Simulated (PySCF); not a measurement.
# C5H3FN3 (charge +1): NMR shielding calculation

C5H3FN3, charge +1, computed with GIAO PBE0/pcSseg-1 NMR shielding, non-relativistic, gas phase (PySCF 2.14.0).

The geometry comes from this level: GFN2-xTB. Figures and captions count atoms from 1; the log counts them from 0 in places.

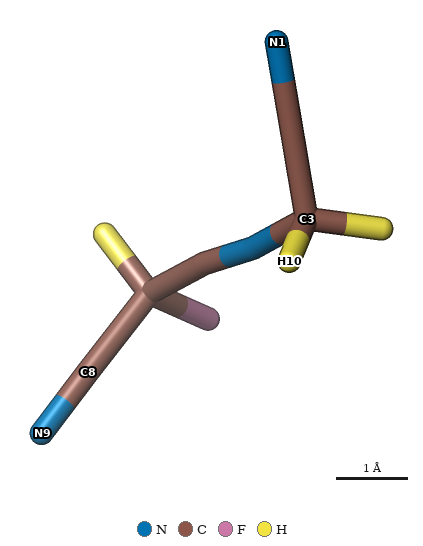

Fig. 1: The input geometry (stick view, seen at a tilt; atoms are numbered from 1 in the order of the input). Bond lengths as drawn: C–C 1.44 to 1.48 Å, C–F 1.36 Å, C–H 1.10 to 1.11 Å and C–N 1.14 to 1.38 Å.

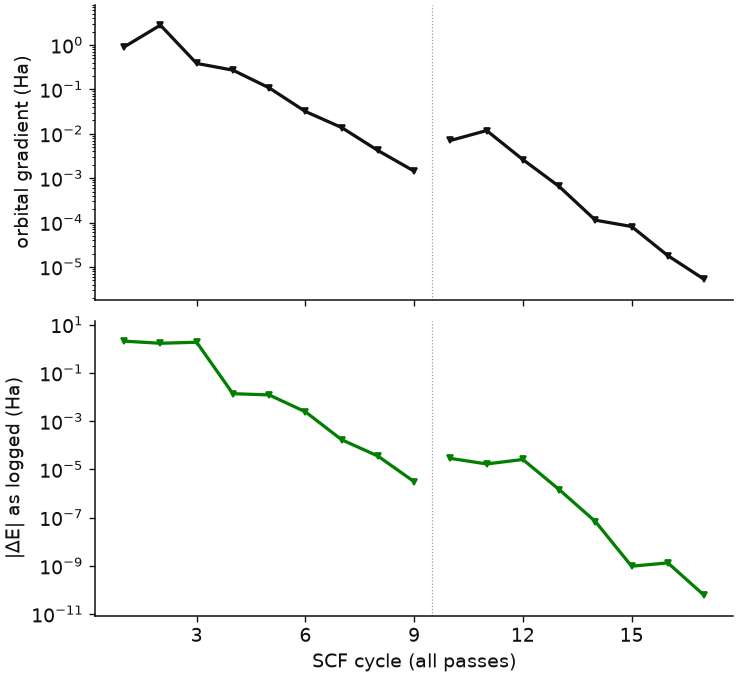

Fig. 2: Convergence of the self-consistent field: orbital gradient and size of the energy change against the SCF cycle. The dotted line marks the change from a coarse to the final integration grid. The first 9 cycles use a coarse grid, the final grid takes over at cycle 10, and the field converges after 17 cycles in all.

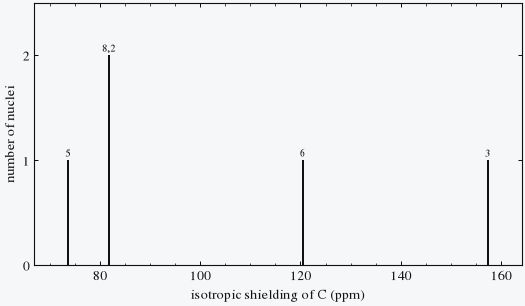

Fig. 3: Isotropic shieldings of the carbon nuclei in this fixed geometry, labelled by atom number; shielding grows to the right, so chemical shift grows to the left. The least shielded is C5 (73.6 ppm), the most shielded C3 (157.4 ppm).

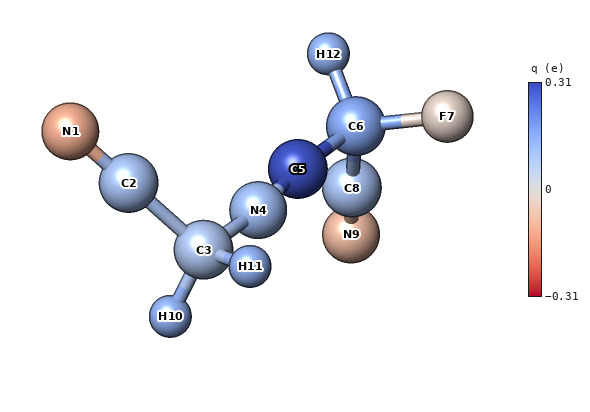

Fig. 4: Hirshfeld charges, as the colour of each atom (ball-and-stick view, seen at an oblique angle; atoms are numbered from 1 in the order of the input). By element: N −0.11 to +0.11, C +0.08 to +0.29, F −0.03 and H +0.13 e.

These pictures come from the run below.

## Input
```
{"job": {"kind": "nmr", "xc": "PBE0", "basis": "pcSseg-1"}, "charge": 1, "multiplicity": 1}
N      3.344510     1.247537    -0.900407
C      2.708315     0.535513    -0.284531
C      1.887630    -0.378844     0.512706
N      0.562557    -0.283578     0.156759
C     -0.505689    -0.103027    -0.232153
C     -1.887812    -0.014118    -0.631144
F     -2.286284    -1.210123    -1.141756
C     -2.697397     0.363354     0.546505
N     -3.340677     0.632004     1.443433
H      1.999654    -0.136158     1.579768
H      2.231405    -1.410526     0.343185
H     -2.015014     0.757280    -1.418393
```

The first line tells a small driver script what to run in PySCF; the rest is the geometry in Å.

Command:
```bash
OMP_NUM_THREADS=1 python <driver script> task.json out
```

## Output
```
coarse grid: 11568 points
cycle   1  E = -455.1791942798  dE =  2.094e+00  |g| = 9.036e-01  |ddm| = 3.381e+00
cycle   2  E = -453.4723423455  dE =  1.707e+00  |g| = 2.802e+00  |ddm| = 2.920e+00
cycle   3  E = -455.3574531465  dE = -1.885e+00  |g| = 3.849e-01  |ddm| = 2.421e+00
cycle   4  E = -455.3712979488  dE = -1.384e-02  |g| = 2.717e-01  |ddm| = 4.238e-01
cycle   5  E = -455.3836246782  dE = -1.233e-02  |g| = 1.084e-01  |ddm| = 1.882e-01
cycle   6  E = -455.3860843247  dE = -2.460e-03  |g| = 3.184e-02  |ddm| = 7.687e-02
cycle   7  E = -455.3862552291  dE = -1.709e-04  |g| = 1.383e-02  |ddm| = 2.410e-02
cycle   8  E = -455.3862911560  dE = -3.593e-05  |g| = 4.204e-03  |ddm| = 9.910e-03
cycle   9  E = -455.3862942723  dE = -3.116e-06  |g| = 1.440e-03  |ddm| = 3.235e-03
final grid: 116736 points
cycle  10  E = -455.4424971278  dE = -2.875e-05  |g| = 7.057e-03  |ddm| = 2.642e-02
cycle  11  E = -455.4424802403  dE =  1.689e-05  |g| = 1.183e-02  |ddm| = 1.285e-02
cycle  12  E = -455.4425061364  dE = -2.590e-05  |g| = 2.625e-03  |ddm| = 8.012e-03
cycle  13  E = -455.4425076077  dE = -1.471e-06  |g| = 6.513e-04  |ddm| = 1.784e-03
cycle  14  E = -455.4425076769  dE = -6.921e-08  |g| = 1.132e-04  |ddm| = 4.857e-04
cycle  15  E = -455.4425076779  dE = -9.677e-10  |g| = 8.137e-05  |ddm| = 1.050e-04
cycle  16  E = -455.4425076792  dE = -1.334e-09  |g| = 1.797e-05  |ddm| = 5.286e-05
cycle  17  E = -455.4425076793  dE = -6.048e-11  |g| = 5.277e-06  |ddm| = 1.397e-05
converged SCF energy = -455.4425076793

GIAO shielding tensors (ppm)
atom      isotropic    diamagn.    paramagn.     s11        s22        s33       span
  0 N      -75.109     335.118    -410.226   -267.751   -245.163    287.588    555.339
  1 C       81.951     263.144    -181.193    -26.768    -20.511    293.132    319.900
  2 C      157.407     245.133     -87.726    140.081    146.227    185.913     45.832
  3 N       83.404     335.739    -252.335    -27.795    -15.840    293.847    321.642
  4 C       73.552     271.098    -197.546    -24.499    -14.958    260.113    284.612
  5 C      120.489     236.877    -116.389     98.604    100.418    162.445     63.841
  6 F      385.968     464.661     -78.693    320.593    398.122    439.190    118.597
  7 C       81.580     263.087    -181.507    -32.147    -16.086    292.973    325.119
  8 N      -90.451     333.440    -423.891   -281.097   -255.067    264.811    545.907
  9 H       26.357      25.000       1.357     21.497     25.461     32.114     10.617
 10 H       26.314      24.051       2.262     21.465     25.379     32.096     10.631
 11 H       24.799      23.881       0.918     22.595     22.924     28.878      6.282
```

## Summary

```csv
quantity,value
outcome,converged
total energy,−455.442508 hartree
HOMO,−14.76 eV
LUMO,−8.41 eV
"isotropic shielding, N",−90.5 to 83.4 ppm
"isotropic shielding, C",73.6 to 157.4 ppm
"isotropic shielding, F",386.0 ppm
"isotropic shielding, H",24.8 to 26.4 ppm
hardware,"1 CPU thread, shared host"
wall time,30 s
peak memory,0.73 GiB
```

Hardware: one thread of Arm Neoverse N1. The machine was shared with other jobs.
